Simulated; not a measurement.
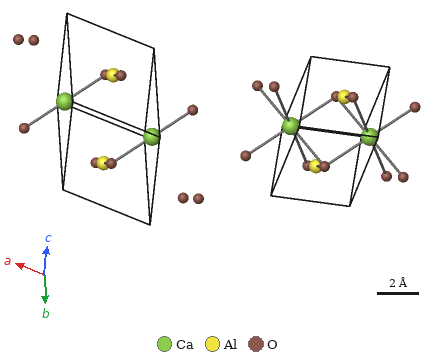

Two geometries of solid CaAlO (a generated structure, set up in Immm) (coarse preliminary run), drawn at one scale. One is the start of a relaxation, the other its converged end. A ball-and-stick model of the cell of the calculation, seen from a free direction.

These are results of an electronic-structure code, DFT PBE, scalar-relativistic, plane waves, PAW, not measurements. Settings: plane-wave cutoff 420 eV; k-point mesh 6 × 6 × 6; occupations gaussian; smearing width 0.1 eV; no spin polarisation; cell and atoms relaxed; force threshold 0.04 eV/Å; at most 70 steps.

Q: Which one is relaxed?

A: The left one is the relaxed one. No atom moves by more than 0.005 Å relative to the cell. The volume changes by +27.5 %, with a = b = c 4.120 → 4.732 Å (+14.9 %), α 119.3° → 132.3°, β 111.2° → 81.3°, γ 98.6° → 118.6°. Near-neighbour distances that change, for instance: Al–Ca 2.327 → 3.590 Å, Ca–O 3.122 → 4.068 Å, Ca–O 2.688 → 2.417 Å, Al–O 2.082 → 1.913 Å. The space group stays Immm (No. 71). After 14 accepted moves (17 points after the start) the energy has fallen by 3.221 eV per cell of the calculation. All forces vanish by symmetry, so only the cell relaxes. Pressure: 11.62 GPa at the start and 0.05 GPa at the end. At 3 points the geometry stayed and the basis and grid were re-selected for the new cell (energy shift of 0.259 eV per cell of the calculation at most each time).

Timing: the PBE cell relaxation behind this (3 atoms in its input) took 99 s of wall time on one thread of Intel Xeon at 2.5 GHz (Skylake/Cascade Lake), with a peak memory of 0.4 GiB. Launch command: `dft run input.yaml --threads 1 --pin off --max-ram 2560MiB --backend cpu --events-out ev --progress --plain --runs-dir out`. The host was shared, and the program was a development build.
